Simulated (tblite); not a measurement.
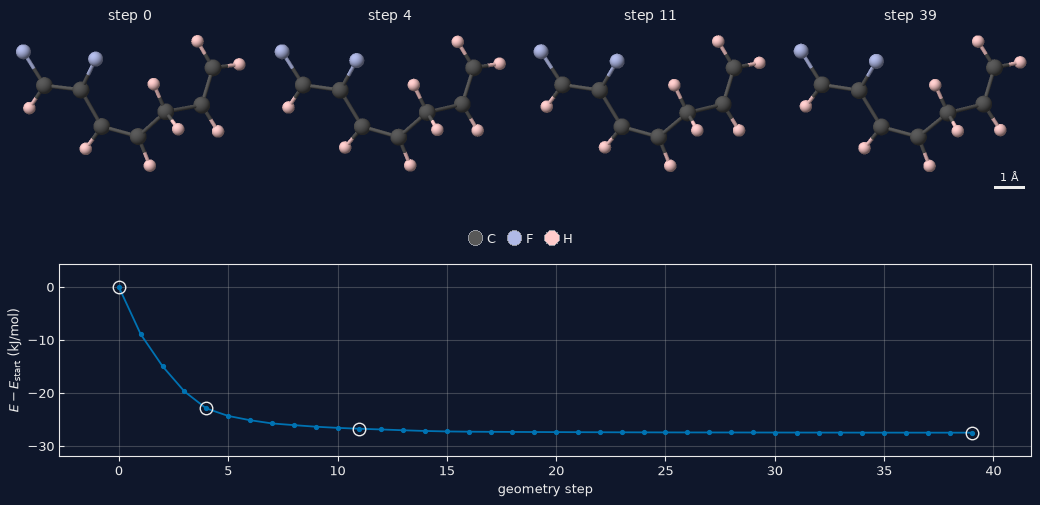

Frames of a relaxation of C7H8F2, marked on the history of the run. The picture is a ball-and-stick view, seen face on.

The calculation used tblite 0.8.0, GFN2-xTB geometry optimisation, gas phase. 

Question: Describe the path.

Answer: After 39 geometry steps the energy has fallen by 27.5 kJ/mol. An H atom moves most after the best rigid fit: 0.13 Å. Largest moves by element: H 0.13 Å, F 0.09 Å, C 0.09 Å. Near-neighbour distances that change, for instance: C–H 1.122 → 1.096 Å, C–C 1.314 → 1.336 Å, C–H 1.102 → 1.081 Å, C–C 1.336 → 1.318 Å. Bond angles that change, for instance: C–C–F 125.8° → 119.0°, C–C–H 103.5° → 108.7°, C–C–H 117.1° → 112.2°. From step 0 to 4: a C atom moves most (0.06 Å), energy −22.9 kJ/mol. From step 4 to 11: an H atom moves most (0.06 Å), energy −3.83 kJ/mol. From step 11 to 39: an H atom moves most (0.05 Å), energy −0.74 kJ/mol.

```json
{"step": "0", "E − E(0), kJ/mol": "0.00"}
{"step": "1", "E − E(0), kJ/mol": "-8.89"}
{"step": "2", "E − E(0), kJ/mol": "-14.94"}
{"step": "3", "E − E(0), kJ/mol": "-19.69"}
{"step": "4", "E − E(0), kJ/mol": "-22.88"}
{"step": "5", "E − E(0), kJ/mol": "-24.29"}
{"step": "6", "E − E(0), kJ/mol": "-25.10"}
{"step": "7", "E − E(0), kJ/mol": "-25.70"}
{"step": "8", "E − E(0), kJ/mol": "-26.03"}
{"step": "9", "E − E(0), kJ/mol": "-26.33"}
{"step": "10", "E − E(0), kJ/mol": "-26.54"}
{"step": "12", "E − E(0), kJ/mol": "-26.85"}
{"step": "13", "E − E(0), kJ/mol": "-26.99"}
{"step": "15", "E − E(0), kJ/mol": "-27.22"}
{"step": "16", "E − E(0), kJ/mol": "-27.26"}
{"step": "18", "E − E(0), kJ/mol": "-27.31"}
{"step": "19", "E − E(0), kJ/mol": "-27.33"}
{"step": "21", "E − E(0), kJ/mol": "-27.36"}
{"step": "22", "E − E(0), kJ/mol": "-27.37"}
{"step": "24", "E − E(0), kJ/mol": "-27.39"}
{"step": "25", "E − E(0), kJ/mol": "-27.40"}
{"step": "27", "E − E(0), kJ/mol": "-27.41"}
{"step": "28", "E − E(0), kJ/mol": "-27.41"}
{"step": "30", "E − E(0), kJ/mol": "-27.42"}
{"step": "31", "E − E(0), kJ/mol": "-27.43"}
{"step": "33", "E − E(0), kJ/mol": "-27.44"}
{"step": "34", "E − E(0), kJ/mol": "-27.44"}
{"step": "36", "E − E(0), kJ/mol": "-27.44"}
{"step": "37", "E − E(0), kJ/mol": "-27.45"}
{"step": "39", "E − E(0), kJ/mol": "-27.45"}
```

The GFN2-xTB geometry optimisation behind this (17 atoms in its input) took 0.39 s on one thread of Arm Neoverse N1, with a peak memory of 0.18 GiB. The host was shared, so the time is rough.
